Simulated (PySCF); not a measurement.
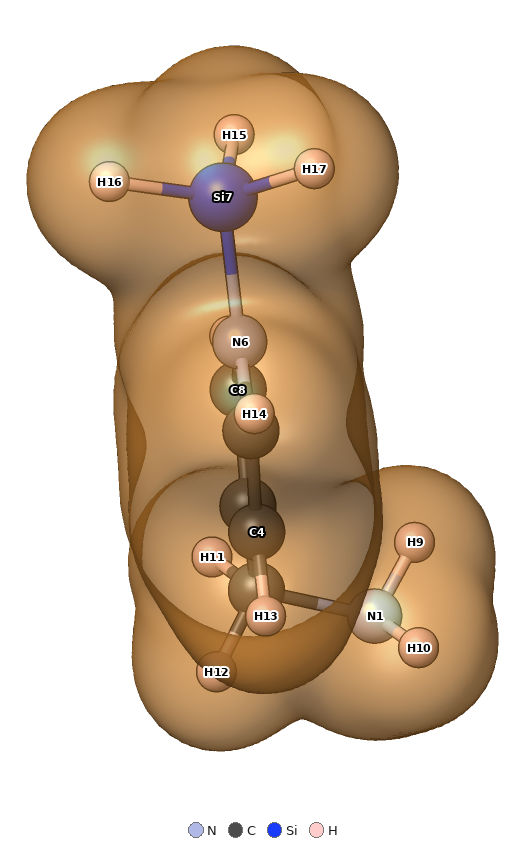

Figure. C5H10N2Si (SMILES NCc1ccn([SiH3])c1). Isosurface of the total electron density at 0.05 e/Å³ (orange), seen at an oblique angle.

Geometry: GFN2-xTB.

All numbers below come from PySCF, wB97X-D/def2-SVPD, SCF density, gas phase.

```yaml
atoms:
  - { symbol: N, position_ang: [-3.0397, 0.5423, -0.6599] }
  - { symbol: C, position_ang: [-2.2455, -0.1261, 0.3695] }
  - { symbol: C, position_ang: [-0.8063, -0.3131, -0.0062] }
  - { symbol: C, position_ang: [-0.2732, -1.3731, -0.7900] }
  - { symbol: C, position_ang: [1.0524, -1.1205, -0.9564] }
  - { symbol: N, position_ang: [1.3814, 0.0491, -0.3232] }
  - { symbol: Si, position_ang: [2.9881, 0.7262, -0.2134] }
  - { symbol: C, position_ang: [0.2335, 0.5322, 0.2510] }
  - { symbol: H, position_ang: [-2.6431, 1.4569, -0.8544] }
  - { symbol: H, position_ang: [-2.9951, 0.0070, -1.5219] }
  - { symbol: H, position_ang: [-2.3188, 0.4749, 1.2801] }
  - { symbol: H, position_ang: [-2.7106, -1.0981, 0.5570] }
  - { symbol: H, position_ang: [-0.8199, -2.2145, -1.1703] }
  - { symbol: H, position_ang: [1.8011, -1.6804, -1.4820] }
  - { symbol: H, position_ang: [2.8082, 2.0632, 0.3427] }
  - { symbol: H, position_ang: [3.7952, -0.1255, 0.6619] }
  - { symbol: H, position_ang: [3.5348, 0.7572, -1.5696] }
  - { symbol: H, position_ang: [0.2488, 1.4486, 0.8084] }
```

### How is the density connected at this value?

At this value the surface is in one piece. It bridges the sampled C–C (1.36 Å), C–N (1.37 Å), Si–N (1.75 Å) and N–H (1.02 Å) contacts, where the density stays above the isovalue. On the grid the lowest density along these lines, outside the cores, is 2.2 e/Å³ (C–C, 1.36 Å), 2.1 e/Å³ (C–N, 1.37 Å), 0.85 e/Å³ (Si–N, 1.75 Å) and 2.3 e/Å³ (N–H, 1.02 Å).

The TDDFT wB97X-D/def2-SVPD run behind this (18 atoms in its input) took 2.1 min on one thread of Arm Neoverse N1, with a peak memory of 1.1 GiB. The host was shared with other jobs.
